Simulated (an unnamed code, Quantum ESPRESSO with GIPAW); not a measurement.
# ¹¹B NMR of BPO₄ glass, atom by atom

Borophosphate glass of composition B₆P₆O₂₄, as a cell of 36 atoms that classical molecular dynamics quenched from the melt and PBE relaxed. Each point is one B atom, with its shielding from a GIPAW calculation (PBE, Quantum ESPRESSO), turned into a shift against BF₃·OEt₂ by a line through measured crystals, and its coupling from the field gradient by the unnamed code. The number in square brackets counts the bonded anions.

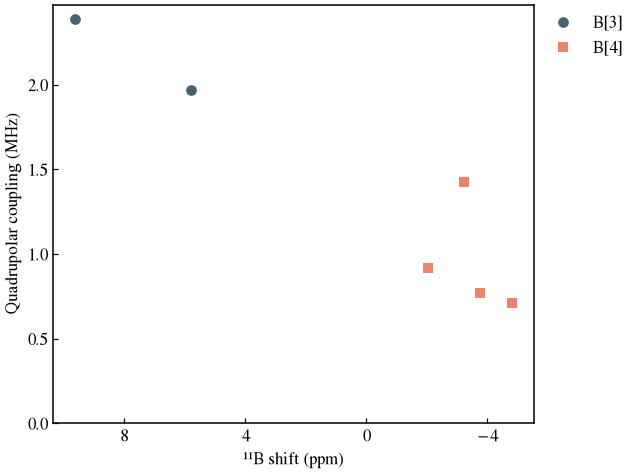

B[3] averages 7.7 ppm and B[4] −3.5 ppm. The two don't overlap on this axis. The coupling parts them too: 2.2 MHz on average for the first, 1.0 MHz for the second. Three bonds in a plane make a far less symmetric field than a tetrahedron. With so few atoms and so fast a quench the model tells how the surroundings show in the spectrum, not how common each is in a real glass.

Wall times in the study that this comes from, which may hold more runs than are used here (PBE, BPO4, 36 atoms), on shared hosts:

| program | run | k-mesh | cutoff | hardware | wall time |
| --- | --- | --- | --- | --- | --- |
| unnamed code | cell relaxation | 2×2×2 | 420 eV | 4 threads of Arm Neoverse V1 | 4.5 min |
| unnamed code | SCF and fields at the nuclei | 2×2×2 | 420 eV | 4 threads of Arm Neoverse V1 | 15 s |

Each time is that of one step. Some steps read the files of earlier runs, which need not all be listed here.

[This study's Quantum ESPRESSO runs used a patched development version (8.0dev).]
